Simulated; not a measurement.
## Run report: SnH5Cl, molecular dynamics (part 1 of 5)

- system: SnH5Cl
- method: RKS PBE-D4/def2-mTZVP

It belongs to a series of runs on one base structure; here: dynamics from the highest image of the converged band.

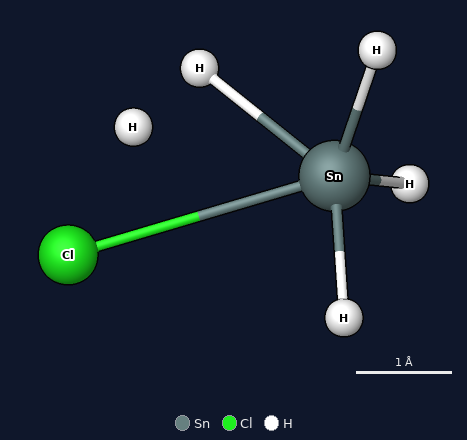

Figure 1. The structure as given in the input (ball-and-stick view, seen at a tilt). Sticks mark near contacts.

Input file:
```yaml
crystal:
  periodic: [false, false, false]
  atoms:
    - { symbol: Sn, position_ang: [-0.241753, 0.0, -0.207794] }
    - { symbol: Cl, position_ang: [0.002636, 0.0, 2.707591] }
    - { symbol: H, position_ang: [1.462089, 0.0, 0.003119] }
    - { symbol: H, position_ang: [-0.785822, 1.45809, -0.944126] }
    - { symbol: H, position_ang: [-0.785823, -1.458089, -0.944126] }
    - { symbol: H, position_ang: [-1.86665, 0.0, 0.947151] }
    - { symbol: H, position_ang: [-1.340474, 0.0, 1.755986] }
basis:
  gaussian: { orbitals: def2-mTZVP }
hamiltonian:
  xc: pbe
  dispersion: d4
md:
  timestep: 0.5
  n_steps: 200
  ensemble: nve
  temperature: 100.0
  initial_velocities: maxwell_boltzmann
  seed: 11455
```

Launched with:
```bash
dft run input.yaml --threads 1 --pin off --max-ram 2048MiB --backend cpu --events-out ev --progress --plain --runs-dir out
```

Log:
```
Engine: dft, x86_64-unknown-linux-gnu
Functional definition: PBE
  parameter kappa = 0.804
  parameter beta = 0.06672455060314922
  exchange = pbe_x(kappa = kappa, mu = beta*pi^2/3)
  correlation = pbe_c(beta = beta)
826 factors; their error is unknown
mean field evaluation 1: about -18426.7607 eV, gradient 2.1e1 eV
mean field evaluation 2: about -18424.4201 eV, gradient 3.6e1 eV
mean field evaluation 4: about -18428.0169 eV, gradient 2.5e0 eV
mean field evaluation 8: about -18428.0191 eV, gradient 2.4e-2 eV
mean field -18428.01914440 eV, -677.2172125966 hartree, gradient 6.0e-5 eV, S^2 0.000000; 0 other end points of the search recorded, 0 dependent functions left out
the calculation of the forces begins
reference -18428.01919332 eV, -677.2172143946 hartree; 22, 22 occupied and 51, 51 virtual orbitals, 826 factors
md step     0: t =     0.00 fs  T =   100.0 K  F+E_penalty+E_count = -18428.13897807 eV  E_kin = 0.064630 eV  conserved = -18428.07434807 eV  (25 SCF iters)
these checks for a lower state are left out or cut short: starts, cluster_reference, orbital_swaps, neighbouring_geometries, increment
826 factors; their error is unknown
mean field evaluation 16: about -18428.0333 eV, gradient 7.4e-1 eV
mean field -18428.01849331 eV, -677.2171886697 hartree, gradient 1.2e-5 eV, S^2 0.000000; 0 other end points of the search recorded, 0 dependent functions left out
the calculation of the forces begins
reference -18428.01854224 eV, -677.2171904676 hartree; 22, 22 occupied and 51, 51 virtual orbitals, 826 factors
md step     1: t =     0.50 fs  T =    98.9 K  F+E_penalty+E_count = -18428.13826793 eV  E_kin = 0.063924 eV  conserved = -18428.07434349 eV  (29 SCF iters)
[... from here on the SCF iterations and repeated set-up lines of each step are left out, up to the last step ...]
md step     2: t =     1.00 fs  T =    95.7 K  F+E_penalty+E_count = -18428.13620350 eV  E_kin = 0.061874 eV  conserved = -18428.07432989 eV  (28 SCF iters)
md step     3: t =     1.50 fs  T =    90.8 K  F+E_penalty+E_count = -18428.13300091 eV  E_kin = 0.058692 eV  conserved = -18428.07430884 eV  (28 SCF iters)
md step     4: t =     2.00 fs  T =    84.7 K  F+E_penalty+E_count = -18428.12899409 eV  E_kin = 0.054711 eV  conserved = -18428.07428288 eV  (28 SCF iters)
md step     5: t =     2.50 fs  T =    77.9 K  F+E_penalty+E_count = -18428.12459447 eV  E_kin = 0.050339 eV  conserved = -18428.07425523 eV  (29 SCF iters)
md step     6: t =     3.00 fs  T =    71.2 K  F+E_penalty+E_count = -18428.12024003 eV  E_kin = 0.046011 eV  conserved = -18428.07422934 eV  (28 SCF iters)
md step     7: t =     3.50 fs  T =    65.2 K  F+E_penalty+E_count = -18428.11634032 eV  E_kin = 0.042132 eV  conserved = -18428.07420853 eV  (28 SCF iters)
md step     8: t =     4.00 fs  T =    60.4 K  F+E_penalty+E_count = -18428.11322476 eV  E_kin = 0.039029 eV  conserved = -18428.07419537 eV  (22 SCF iters)
md step     9: t =     4.50 fs  T =    57.1 K  F+E_penalty+E_count = -18428.11110208 eV  E_kin = 0.036911 eV  conserved = -18428.07419133 eV  (21 SCF iters)
md step    10: t =     5.00 fs  T =    55.5 K  F+E_penalty+E_count = -18428.11003668 eV  E_kin = 0.035840 eV  conserved = -18428.07419661 eV  (21 SCF iters)
md step    11: t =     5.50 fs  T =    55.3 K  F+E_penalty+E_count = -18428.10994549 eV  E_kin = 0.035735 eV  conserved = -18428.07421011 eV  (21 SCF iters)
md step    12: t =     6.00 fs  T =    56.3 K  F+E_penalty+E_count = -18428.11061501 eV  E_kin = 0.036385 eV  conserved = -18428.07422966 eV  (29 SCF iters)
md step    13: t =     6.50 fs  T =    58.0 K  F+E_penalty+E_count = -18428.11173536 eV  E_kin = 0.037483 eV  conserved = -18428.07425240 eV  (29 SCF iters)
md step    14: t =     7.00 fs  T =    59.8 K  F+E_penalty+E_count = -18428.11294550 eV  E_kin = 0.038670 eV  conserved = -18428.07427518 eV  (29 SCF iters)
md step    15: t =     7.50 fs  T =    61.3 K  F+E_penalty+E_count = -18428.11388263 eV  E_kin = 0.039588 eV  conserved = -18428.07429510 eV  (29 SCF iters)
md step    16: t =     8.00 fs  T =    61.8 K  F+E_penalty+E_count = -18428.11422901 eV  E_kin = 0.039919 eV  conserved = -18428.07430970 eV  (29 SCF iters)
md step    17: t =     8.50 fs  T =    61.0 K  F+E_penalty+E_count = -18428.11375108 eV  E_kin = 0.039434 eV  conserved = -18428.07431729 eV  (29 SCF iters)
md step    18: t =     9.00 fs  T =    58.8 K  F+E_penalty+E_count = -18428.11232693 eV  E_kin = 0.038010 eV  conserved = -18428.07431702 eV  (26 SCF iters)
md step    19: t =     9.50 fs  T =    55.2 K  F+E_penalty+E_count = -18428.10996013 eV  E_kin = 0.035651 eV  conserved = -18428.07430891 eV  (28 SCF iters)
md step    20: t =    10.00 fs  T =    50.3 K  F+E_penalty+E_count = -18428.10677966 eV  E_kin = 0.032486 eV  conserved = -18428.07429382 eV  (29 SCF iters)
md step    21: t =    10.50 fs  T =    44.5 K  F+E_penalty+E_count = -18428.10302590 eV  E_kin = 0.028753 eV  conserved = -18428.07427338 eV  (28 SCF iters)
md step    22: t =    11.00 fs  T =    38.3 K  F+E_penalty+E_count = -18428.09902451 eV  E_kin = 0.024775 eV  conserved = -18428.07424980 eV  (28 SCF iters)
md step    23: t =    11.50 fs  T =    32.4 K  F+E_penalty+E_count = -18428.09515028 eV  E_kin = 0.020924 eV  conserved = -18428.07422589 eV  (29 SCF iters)
md step    24: t =    12.00 fs  T =    27.2 K  F+E_penalty+E_count = -18428.09178379 eV  E_kin = 0.017579 eV  conserved = -18428.07420444 eV  (29 SCF iters)
md step    25: t =    12.50 fs  T =    23.3 K  F+E_penalty+E_count = -18428.08926609 eV  E_kin = 0.015078 eV  conserved = -18428.07418811 eV  (28 SCF iters)
md step    26: t =    13.00 fs  T =    21.2 K  F+E_penalty+E_count = -18428.08785620 eV  E_kin = 0.013677 eV  conserved = -18428.07417909 eV  (21 SCF iters)
md step    27: t =    13.50 fs  T =    20.9 K  F+E_penalty+E_count = -18428.08769700 eV  E_kin = 0.013518 eV  conserved = -18428.07417866 eV  (22 SCF iters)
md step    28: t =    14.00 fs  T =    22.6 K  F+E_penalty+E_count = -18428.08879494 eV  E_kin = 0.014608 eV  conserved = -18428.07418703 eV  (21 SCF iters)
md step    29: t =    14.50 fs  T =    26.0 K  F+E_penalty+E_count = -18428.09101685 eV  E_kin = 0.016814 eV  conserved = -18428.07420327 eV  (28 SCF iters)
md step    30: t =    15.00 fs  T =    30.8 K  F+E_penalty+E_count = -18428.09410494 eV  E_kin = 0.019880 eV  conserved = -18428.07422539 eV  (27 SCF iters)
md step    31: t =    15.50 fs  T =    36.3 K  F+E_penalty+E_count = -18428.09770835 eV  E_kin = 0.023458 eV  conserved = -18428.07425062 eV  (28 SCF iters)
md step    32: t =    16.00 fs  T =    42.0 K  F+E_penalty+E_count = -18428.10142714 eV  E_kin = 0.027151 eV  conserved = -18428.07427579 eV  (28 SCF iters)
md step    33: t =    16.50 fs  T =    47.3 K  F+E_penalty+E_count = -18428.10486263 eV  E_kin = 0.030565 eV  conserved = -18428.07429768 eV  (28 SCF iters)
md step    34: t =    17.00 fs  T =    51.6 K  F+E_penalty+E_count = -18428.10766805 eV  E_kin = 0.033354 eV  conserved = -18428.07431359 eV  (29 SCF iters)
md step    35: t =    17.50 fs  T =    54.6 K  F+E_penalty+E_count = -18428.10959238 eV  E_kin = 0.035271 eV  conserved = -18428.07432144 eV  (27 SCF iters)
md step    36: t =    18.00 fs  T =    56.0 K  F+E_penalty+E_count = -18428.11051285 eV  E_kin = 0.036193 eV  conserved = -18428.07432019 eV  (28 SCF iters)
md step    37: t =    18.50 fs  T =    55.9 K  F+E_penalty+E_count = -18428.11045168 eV  E_kin = 0.036142 eV  conserved = -18428.07430985 eV  (27 SCF iters)
md step    38: t =    19.00 fs  T =    54.6 K  F+E_penalty+E_count = -18428.10957513 eV  E_kin = 0.035284 eV  conserved = -18428.07429162 eV  (26 SCF iters)
md step    39: t =    19.50 fs  T =    52.5 K  F+E_penalty+E_count = -18428.10817432 eV  E_kin = 0.033907 eV  conserved = -18428.07426773 eV  (27 SCF iters)
md step    40: t =    20.00 fs  T =    50.1 K  F+E_penalty+E_count = -18428.10662972 eV  E_kin = 0.032389 eV  conserved = -18428.07424119 eV  (27 SCF iters)
md step    41: t =    20.50 fs  T =    48.2 K  F+E_penalty+E_count = -18428.10536327 eV  E_kin = 0.031148 eV  conserved = -18428.07421545 eV  (28 SCF iters)
md step    42: t =    21.00 fs  T =    47.3 K  F+E_penalty+E_count = -18428.10478402 eV  E_kin = 0.030590 eV  conserved = -18428.07419397 eV  (28 SCF iters)
md step    43: t =    21.50 fs  T =    48.1 K  F+E_penalty+E_count = -18428.10523439 eV  E_kin = 0.031055 eV  conserved = -18428.07417942 eV  (27 SCF iters)
md step    44: t =    22.00 fs  T =    50.7 K  F+E_penalty+E_count = -18428.10694598 eV  E_kin = 0.032772 eV  conserved = -18428.07417369 eV  (28 SCF iters)
md step    45: t =    22.50 fs  T =    55.4 K  F+E_penalty+E_count = -18428.11001034 eV  E_kin = 0.035833 eV  conserved = -18428.07417742 eV  (28 SCF iters)
md step    46: t =    23.00 fs  T =    62.2 K  F+E_penalty+E_count = -18428.11436993 eV  E_kin = 0.040180 eV  conserved = -18428.07418980 eV  (27 SCF iters)
md step    47: t =    23.50 fs  T =    70.6 K  F+E_penalty+E_count = -18428.11983065 eV  E_kin = 0.045622 eV  conserved = -18428.07420886 eV  (27 SCF iters)
md step    48: t =    24.00 fs  T =    80.2 K  F+E_penalty+E_count = -18428.12609312 eV  E_kin = 0.051861 eV  conserved = -18428.07423172 eV  (27 SCF iters)
md step    49: t =    24.50 fs  T =    90.6 K  F+E_penalty+E_count = -18428.13279782 eV  E_kin = 0.058543 eV  conserved = -18428.07425512 eV  (28 SCF iters)
md step    50: t =    25.00 fs  T =   101.0 K  F+E_penalty+E_count = -18428.13957717 eV  E_kin = 0.065301 eV  conserved = -18428.07427582 eV  (27 SCF iters)
md step    51: t =    25.50 fs  T =   111.1 K  F+E_penalty+E_count = -18428.14610750 eV  E_kin = 0.071817 eV  conserved = -18428.07429096 eV  (27 SCF iters)
md step    52: t =    26.00 fs  T =   120.5 K  F+E_penalty+E_count = -18428.15215465 eV  E_kin = 0.077856 eV  conserved = -18428.07429842 eV  (27 SCF iters)
md step    53: t =    26.50 fs  T =   128.9 K  F+E_penalty+E_count = -18428.15760847 eV  E_kin = 0.083312 eV  conserved = -18428.07429692 eV  (28 SCF iters)
md step    54: t =    27.00 fs  T =   136.5 K  F+E_penalty+E_count = -18428.16250307 eV  E_kin = 0.088217 eV  conserved = -18428.07428622 eV  (27 SCF iters)
md step    55: t =    27.50 fs  T =   143.5 K  F+E_penalty+E_count = -18428.16702120 eV  E_kin = 0.092754 eV  conserved = -18428.07426703 eV  (28 SCF iters)
md step    56: t =    28.00 fs  T =   150.5 K  F+E_penalty+E_count = -18428.17148230 eV  E_kin = 0.097241 eV  conserved = -18428.07424109 eV  (28 SCF iters)
md step    57: t =    28.50 fs  T =   158.0 K  F+E_penalty+E_count = -18428.17631485 eV  E_kin = 0.102104 eV  conserved = -18428.07421094 eV  (27 SCF iters)
md step    58: t =    29.00 fs  T =   166.9 K  F+E_penalty+E_count = -18428.18201516 eV  E_kin = 0.107835 eV  conserved = -18428.07417974 eV  (27 SCF iters)
md step    59: t =    29.50 fs  T =   177.9 K  F+E_penalty+E_count = -18428.18909651 eV  E_kin = 0.114946 eV  conserved = -18428.07415094 eV  (27 SCF iters)
md step    60: t =    30.00 fs  T =   191.7 K  F+E_penalty+E_count = -18428.19803411 eV  E_kin = 0.123906 eV  conserved = -18428.07412791 eV  (27 SCF iters)
md step    61: t =    30.50 fs  T =   209.0 K  F+E_penalty+E_count = -18428.20921290 eV  E_kin = 0.135100 eV  conserved = -18428.07411319 eV  (28 SCF iters)
md step    62: t =    31.00 fs  T =   230.2 K  F+E_penalty+E_count = -18428.22288624 eV  E_kin = 0.148778 eV  conserved = -18428.07410843 eV  (27 SCF iters)
md step    63: t =    31.50 fs  T =   255.4 K  F+E_penalty+E_count = -18428.23915091 eV  E_kin = 0.165037 eV  conserved = -18428.07411394 eV  (28 SCF iters)
md step    64: t =    32.00 fs  T =   284.4 K  F+E_penalty+E_count = -18428.25794252 eV  E_kin = 0.183814 eV  conserved = -18428.07412884 eV  (27 SCF iters)
md step    65: t =    32.50 fs  T =   317.0 K  F+E_penalty+E_count = -18428.27905061 eV  E_kin = 0.204899 eV  conserved = -18428.07415120 eV  (27 SCF iters)
md step    66: t =    33.00 fs  T =   352.7 K  F+E_penalty+E_count = -18428.30214997 eV  E_kin = 0.227972 eV  conserved = -18428.07417841 eV  (28 SCF iters)
md step    67: t =    33.50 fs  T =   390.9 K  F+E_penalty+E_count = -18428.32684190 eV  E_kin = 0.252634 eV  conserved = -18428.07420766 eV  (28 SCF iters)
md step    68: t =    34.00 fs  T =   430.9 K  F+E_penalty+E_count = -18428.35269907 eV  E_kin = 0.278463 eV  conserved = -18428.07423636 eV  (28 SCF iters)
md step    69: t =    34.50 fs  T =   472.0 K  F+E_penalty+E_count = -18428.37930840 eV  E_kin = 0.305046 eV  conserved = -18428.07426234 eV  (28 SCF iters, 3 dispersion substeps)
md step    70: t =    35.00 fs  T =   513.7 K  F+E_penalty+E_count = -18428.40630823 eV  E_kin = 0.332025 eV  conserved = -18428.07428299 eV  (27 SCF iters, 3 dispersion substeps)
md step    71: t =    35.50 fs  T =   555.7 K  F+E_penalty+E_count = -18428.43342064 eV  E_kin = 0.359124 eV  conserved = -18428.07429660 eV  (28 SCF iters, 3 dispersion substeps)
md step    72: t =    36.00 fs  T =   597.5 K  F+E_penalty+E_count = -18428.46047561 eV  E_kin = 0.386174 eV  conserved = -18428.07430200 eV  (28 SCF iters, 3 dispersion substeps)
md step    73: t =    36.50 fs  T =   639.2 K  F+E_penalty+E_count = -18428.48742706 eV  E_kin = 0.413128 eV  conserved = -18428.07429886 eV  (28 SCF iters, 3 dispersion substeps)
md step    74: t =    37.00 fs  T =   680.9 K  F+E_penalty+E_count = -18428.51435662 eV  E_kin = 0.440068 eV  conserved = -18428.07428823 eV  (28 SCF iters, 3 dispersion substeps)
md step    75: t =    37.50 fs  T =   722.9 K  F+E_penalty+E_count = -18428.54145798 eV  E_kin = 0.467185 eV  conserved = -18428.07427261 eV  (28 SCF iters, 3 dispersion substeps)
md step    76: t =    38.00 fs  T =   765.5 K  F+E_penalty+E_count = -18428.56899746 eV  E_kin = 0.494741 eV  conserved = -18428.07425603 eV  (28 SCF iters, 3 dispersion substeps)
md step    77: t =    38.50 fs  T =   809.2 K  F+E_penalty+E_count = -18428.59725156 eV  E_kin = 0.523008 eV  conserved = -18428.07424325 eV  (26 SCF iters, 3 dispersion substeps)
md step    78: t =    39.00 fs  T =   854.4 K  F+E_penalty+E_count = -18428.62643363 eV  E_kin = 0.552195 eV  conserved = -18428.07423822 eV  (28 SCF iters, 3 dispersion substeps)
md step    79: t =    39.50 fs  T =   901.1 K  F+E_penalty+E_count = -18428.65663086 eV  E_kin = 0.582388 eV  conserved = -18428.07424314 eV  (28 SCF iters, 3 dispersion substeps)
md step    80: t =    40.00 fs  T =   949.3 K  F+E_penalty+E_count = -18428.68777012 eV  E_kin = 0.613512 eV  conserved = -18428.07425782 eV  (27 SCF iters, 3 dispersion substeps)
md step    81: t =    40.50 fs  T =   998.5 K  F+E_penalty+E_count = -18428.71962201 eV  E_kin = 0.645342 eV  conserved = -18428.07427985 eV  (27 SCF iters, 3 dispersion substeps)
md step    82: t =    41.00 fs  T =  1048.3 K  F+E_penalty+E_count = -18428.75183719 eV  E_kin = 0.677531 eV  conserved = -18428.07430609 eV  (28 SCF iters, 3 dispersion substeps)
md step    83: t =    41.50 fs  T =  1098.0 K  F+E_penalty+E_count = -18428.78399674 eV  E_kin = 0.709663 eV  conserved = -18428.07433335 eV  (28 SCF iters, 3 dispersion substeps)
md step    84: t =    42.00 fs  T =  1147.0 K  F+E_penalty+E_count = -18428.81566084 eV  E_kin = 0.741301 eV  conserved = -18428.07435946 eV  (28 SCF iters, 3 dispersion substeps)
md step    85: t =    42.50 fs  T =  1194.5 K  F+E_penalty+E_count = -18428.84640497 eV  E_kin = 0.772022 eV  conserved = -18428.07438278 eV  (28 SCF iters, 3 dispersion substeps)
md step    86: t =    43.00 fs  T =  1240.1 K  F+E_penalty+E_count = -18428.87584686 eV  E_kin = 0.801445 eV  conserved = -18428.07440183 eV  (28 SCF iters, 3 dispersion substeps)
md step    87: t =    43.50 fs  T =  1283.1 K  F+E_penalty+E_count = -18428.90367097 eV  E_kin = 0.829256 eV  conserved = -18428.07441470 eV  (28 SCF iters, 3 dispersion substeps)
md step    88: t =    44.00 fs  T =  1323.3 K  F+E_penalty+E_count = -18428.92965863 eV  E_kin = 0.855239 eV  conserved = -18428.07441931 eV  (28 SCF iters, 3 dispersion substeps)
md step    89: t =    44.50 fs  T =  1360.5 K  F+E_penalty+E_count = -18428.95372262 eV  E_kin = 0.879309 eV  conserved = -18428.07441362 eV  (28 SCF iters, 3 dispersion substeps)
md step    90: t =    45.00 fs  T =  1394.9 K  F+E_penalty+E_count = -18428.97593819 eV  E_kin = 0.901541 eV  conserved = -18428.07439695 eV  (28 SCF iters, 3 dispersion substeps)
md step    91: t =    45.50 fs  T =  1426.9 K  F+E_penalty+E_count = -18428.99655325 eV  E_kin = 0.922182 eV  conserved = -18428.07437096 eV  (27 SCF iters, 3 dispersion substeps)
md step    92: t =    46.00 fs  T =  1456.9 K  F+E_penalty+E_count = -18429.01596357 eV  E_kin = 0.941624 eV  conserved = -18428.07433927 eV  (27 SCF iters, 3 dispersion substeps)
md step    93: t =    46.50 fs  T =  1485.9 K  F+E_penalty+E_count = -18429.03465253 eV  E_kin = 0.960345 eV  conserved = -18428.07430743 eV  (27 SCF iters, 3 dispersion substeps)
md step    94: t =    47.00 fs  T =  1514.5 K  F+E_penalty+E_count = -18429.05310693 eV  E_kin = 0.978826 eV  conserved = -18428.07428058 eV  (27 SCF iters, 3 dispersion substeps)
md step    95: t =    47.50 fs  T =  1543.4 K  F+E_penalty+E_count = -18429.07173733 eV  E_kin = 0.997475 eV  conserved = -18428.07426191 eV  (27 SCF iters, 3 dispersion substeps)
md step    96: t =    48.00 fs  T =  1572.9 K  F+E_penalty+E_count = -18429.09082706 eV  E_kin = 1.016575 eV  conserved = -18428.07425215 eV  (26 SCF iters, 3 dispersion substeps)
md step    97: t =    48.50 fs  T =  1603.4 K  F+E_penalty+E_count = -18429.11051961 eV  E_kin = 1.036269 eV  conserved = -18428.07425026 eV  (27 SCF iters, 3 dispersion substeps)
md step    98: t =    49.00 fs  T =  1634.8 K  F+E_penalty+E_count = -18429.13083446 eV  E_kin = 1.056580 eV  conserved = -18428.07425453 eV  (27 SCF iters, 3 dispersion substeps)
md step    99: t =    49.50 fs  T =  1667.1 K  F+E_penalty+E_count = -18429.15169203 eV  E_kin = 1.077428 eV  conserved = -18428.07426388 eV  (27 SCF iters, 3 dispersion substeps)
md step   100: t =    50.00 fs  T =  1699.9 K  F+E_penalty+E_count = -18429.17293084 eV  E_kin = 1.098653 eV  conserved = -18428.07427783 eV  (27 SCF iters, 3 dispersion substeps)
md step   101: t =    50.50 fs  T =  1733.0 K  F+E_penalty+E_count = -18429.19431467 eV  E_kin = 1.120019 eV  conserved = -18428.07429594 eV  (27 SCF iters, 3 dispersion substeps)
md step   102: t =    51.00 fs  T =  1765.8 K  F+E_penalty+E_count = -18429.21553946 eV  E_kin = 1.141222 eV  conserved = -18428.07431703 eV  (27 SCF iters, 3 dispersion substeps)
md step   103: t =    51.50 fs  T =  1797.8 K  F+E_penalty+E_count = -18429.23625401 eV  E_kin = 1.161916 eV  conserved = -18428.07433829 eV  (27 SCF iters, 3 dispersion substeps)
md step   104: t =    52.00 fs  T =  1828.5 K  F+E_penalty+E_count = -18429.25610406 eV  E_kin = 1.181749 eV  conserved = -18428.07435543 eV  (27 SCF iters, 3 dispersion substeps)
md step   105: t =    52.50 fs  T =  1857.4 K  F+E_penalty+E_count = -18429.27479700 eV  E_kin = 1.200432 eV  conserved = -18428.07436454 eV  (27 SCF iters, 3 dispersion substeps)
md step   106: t =    53.00 fs  T =  1884.3 K  F+E_penalty+E_count = -18429.29216673 eV  E_kin = 1.217804 eV  conserved = -18428.07436268 eV  (27 SCF iters, 3 dispersion substeps)
md step   107: t =    53.50 fs  T =  1909.1 K  F+E_penalty+E_count = -18429.30821800 eV  E_kin = 1.233868 eV  conserved = -18428.07434976 eV  (27 SCF iters, 3 dispersion substeps)
md step   108: t =    54.00 fs  T =  1932.2 K  F+E_penalty+E_count = -18429.32312774 eV  E_kin = 1.248799 eV  conserved = -18428.07432861 eV  (27 SCF iters, 3 dispersion substeps)
md step   109: t =    54.50 fs  T =  1954.0 K  F+E_penalty+E_count = -18429.33720228 eV  E_kin = 1.262899 eV  conserved = -18428.07430375 eV  (27 SCF iters, 3 dispersion substeps)
md step   110: t =    55.00 fs  T =  1975.1 K  F+E_penalty+E_count = -18429.35080834 eV  E_kin = 1.276529 eV  conserved = -18428.07427961 eV  (28 SCF iters, 3 dispersion substeps)
md step   111: t =    55.50 fs  T =  1996.0 K  F+E_penalty+E_count = -18429.36430586 eV  E_kin = 1.290047 eV  conserved = -18428.07425892 eV  (27 SCF iters, 3 dispersion substeps)
md step   112: t =    56.00 fs  T =  2017.3 K  F+E_penalty+E_count = -18429.37800515 eV  E_kin = 1.303763 eV  conserved = -18428.07424257 eV  (27 SCF iters, 3 dispersion substeps)
md step   113: t =    56.50 fs  T =  2039.2 K  F+E_penalty+E_count = -18429.39215174 eV  E_kin = 1.317921 eV  conserved = -18428.07423075 eV  (28 SCF iters, 3 dispersion substeps)
md step   114: t =    57.00 fs  T =  2062.0 K  F+E_penalty+E_count = -18429.40692394 eV  E_kin = 1.332700 eV  conserved = -18428.07422393 eV  (28 SCF iters, 3 dispersion substeps)
```

Cost: the PBE-D4/def2-mTZVP dynamics run behind this (7 atoms in its input) took 5.2 min of wall time on one thread of AMD EPYC 7R43 (Zen 3), with a peak memory of 0.14 GiB. The host was shared with other jobs. The program was a development build.
